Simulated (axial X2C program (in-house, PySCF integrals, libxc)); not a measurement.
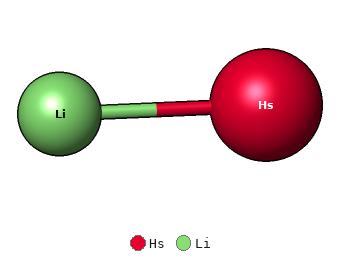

The molecule at the reference distance of 2.717 Å.

# HsLi⁺: relativistic diatomic calculation

- system: HsLi⁺, single determinant with Ω = 3. The distance is the PBE0 minimum at charge 1.
- method: expectation values, HF and Kohn-Sham, two-component X2C with atomic mean-field Coulomb and Gaunt terms, Hs dyall-cv3z, Li dyall-cv3z (cores contracted) (axial X2C program (in-house, PySCF integrals, libxc))

Input file:
```
{"zs": [108, 3], "q": 1, "bas": ["dyall-cv3z", "dyall-cv3z"], "r0": 2.67, "levels": ["PBE0", "HF", "PBE50", "BHandHLYP", "r2SCAN"], "nst": 3}
```

The line is the task of a batch: nuclear charges, charge, bases, the levels to run, a first guess of the distance and further settings. This report covers the levels named above. The log is that of the reference distance.

Hardware: 1 thread of Intel Xeon (Sapphire Rapids), 64 GiB of memory available, shared host.

The run was one of a batch that the task file lists, launched with:
```bash
python <driver script> task.json out
```

The program's output:
```
two-component X2C + atomic mean field  PBE0
basis functions 262  fitting functions 1127  grid points 5085
iter        total energy     max residual
   1     -42782.655105409     1.75e+01
   2     -42783.500644260     3.03e+00
   3     -42783.666099632     1.55e+00
   4     -42783.686460762     2.88e-01
   5     -42783.687354747     1.59e-01
   6     -42783.688299887     1.04e-01
   7     -42783.688426722     9.50e-02
   8     -42783.688474805     1.10e-02
   9     -42783.688476981     1.13e-02
  10     -42783.688480123     2.77e-03
  11     -42783.688480536     9.67e-04
  12     -42783.688480802     7.17e-04
  13     -42783.688480835     3.17e-04
  14     -42783.688480849     1.33e-04
  15     -42783.688480852     1.44e-04
  16     -42783.688480853     4.85e-05
  17     -42783.688480853     2.53e-05
  18     -42783.688480853     1.08e-05
  19     -42783.688480853     1.62e-06
converged
one-electron -57677.31284737  Coulomb 15555.17439658  exact exchange -164.11249048  xc functional -505.96278206  nuclear repulsion 63.10394418  atomic mean-field constant -54.57870171
```

Expectation values by level of theory:

| quantity | PBE0 | HF | PBE50 | BHandHLYP | r2SCAN |
| --- | --- | --- | --- | --- | --- |
| effective field for an electron dipole moment (GV/cm) | −82.5 | −817 | −135 | −88.9 | −99.3 |
| field gradient at the first nucleus (a.u.) | −1.20 | −4.38 | −1.08 | 0.166 | −3.52 |
| field gradient at the second nucleus (a.u.) | −0.0152 | −0.0150 | −0.0153 | −0.0151 | −0.0135 |
| A∥/gI, first nucleus (MHz) | 1800 | 3180 | 2020 | 1700 | 2760 |
| A∥/gI, second nucleus (MHz) | 2.53 | 1.62 | 1.98 | 2.74 | 1.85 |

Each column comes from one determinant with 2 or more unpaired spinors, which can mix states, in a basis with contracted cores. The levels disagree widely: the effective field runs from −817 to −82.5 GV/cm and the field gradient at the first nucleus runs from −4.38 to 0.166 a.u. They may not all have settled in the same state, and these values aren't reliable properties of the molecule.

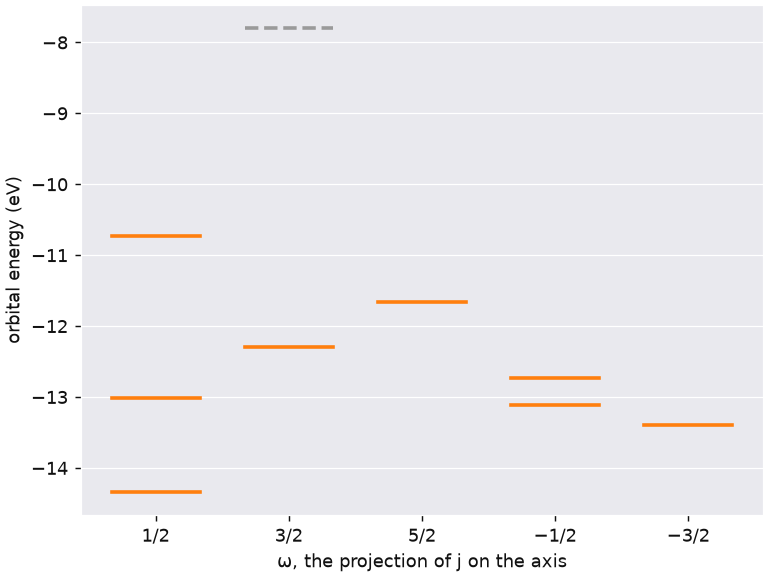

Orbital energies (PBE0) near the frontier at 2.72 Å, filled (solid) and empty (dashed). The highest filled spinor (1/2; 95 % Hs d, 3 % Li p) lies at −10.73 eV, the lowest empty one (3/2; 97 % Hs d) at −7.79 eV.

Key numbers:

| quantity | value |
| --- | --- |
| outcome | converged; the levels of theory disagree widely |
| wall time | 21 s |
| peak memory | 0.48 GiB |
